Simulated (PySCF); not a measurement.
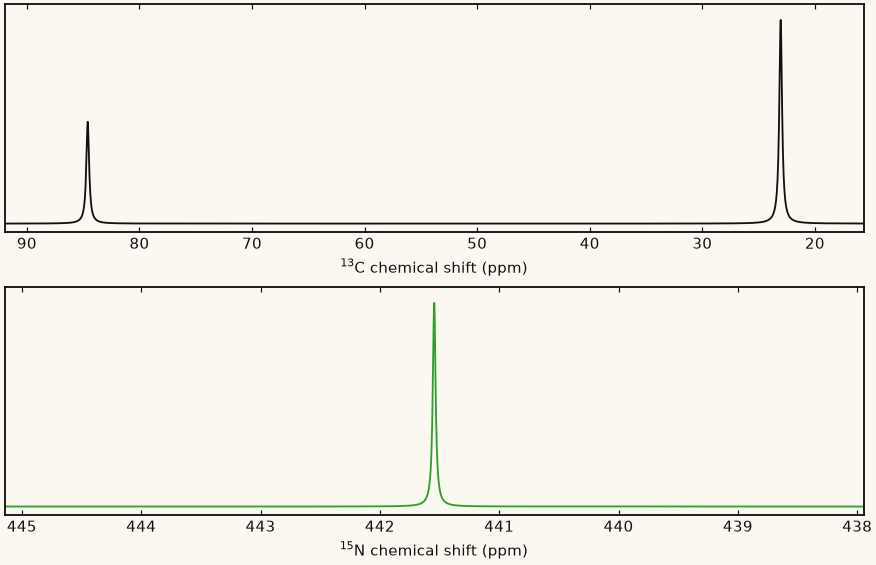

GIAO shifts, ωB97X-D/pcSseg-2, PySCF, at a PBE0-D3(BJ)/def2-SVP geometry (no frequency check), against TMS for ¹³C and NH₃ for ¹⁵N computed at the same level (¹⁵N: a single molecule, while the usual scales start at liquid NH₃ or nitromethane; multiply bonded nitrogen can come out tens of ppm too deshielded). Gas phase, fully decoupled, line heights follow the number of nuclei, widths are arbitrary (no quadrupolar broadening); values of one conformer, averaged over nuclei that symmetry, rotation about single bonds or inversion at nitrogen exchange, these motions taken as fast; other conformers aren't averaged in.

Which structure fits the spectrum?
A. CH₆N₂Si, SMILES C=N[SiH2]N
B. C₃H₇NO₂, SMILES CC(C)[N+](=O)[O-]

Answer. Option B. Its ¹³C signals: 84.6 (1 C), 23.0 (2 C) ppm. Its ¹⁵N signals: 441.5 (1 N) ppm.

Cost: of two timed runs behind this (wB97X-D/pcSseg-2 NMR shielding; inputs of 10 to 13 atoms), the shorter took 17 s of wall time and the longer 2.2 min, on one thread (processor not recorded).
